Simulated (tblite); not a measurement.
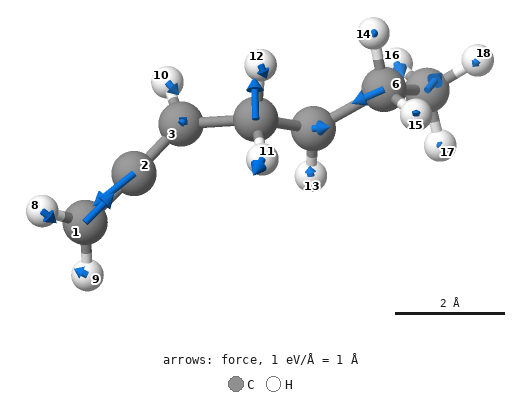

Starting geometry of C$_{7}$H$_{11}$ (multiplicity 2) with the computed forces as blue arrows. The picture is a ball-and-stick view, seen from a free direction.

The calculation used GFN2-xTB geometry optimisation, gas phase in tblite 0.8.0. 

Question: What follows when this structure is relaxed?

Answer: It isn't relaxed: the largest force vector, on a C atom, is 1.00 eV/Å. The final displacements have little in common with the starting forces (cosine between the two patterns 0.06). Over 188 geometry steps the energy falls by 3.21 kcal/mol. An H atom moves most after the best rigid fit: 1.57 Å. Largest moves by element: H 1.57 Å, C 1.01 Å. Some distances before and after: C–C 1.516 → 1.537 Å, C–C 1.497 → 1.480 Å, C–H 1.100 → 1.088 Å, C–C 1.307 → 1.297 Å. Among the angles between lasting bonds that change: C–C–C 111.3° → 107.9°, H–C–H 119.2° → 116.4°, C–C–H 109.6° → 107.4°.

Run time: the GFN2-xTB geometry optimisation behind this (18 atoms in its input) took 1 s (wall time) on one thread of Arm Neoverse V1, with a peak memory of 0.18 GiB. The host was shared with other jobs.
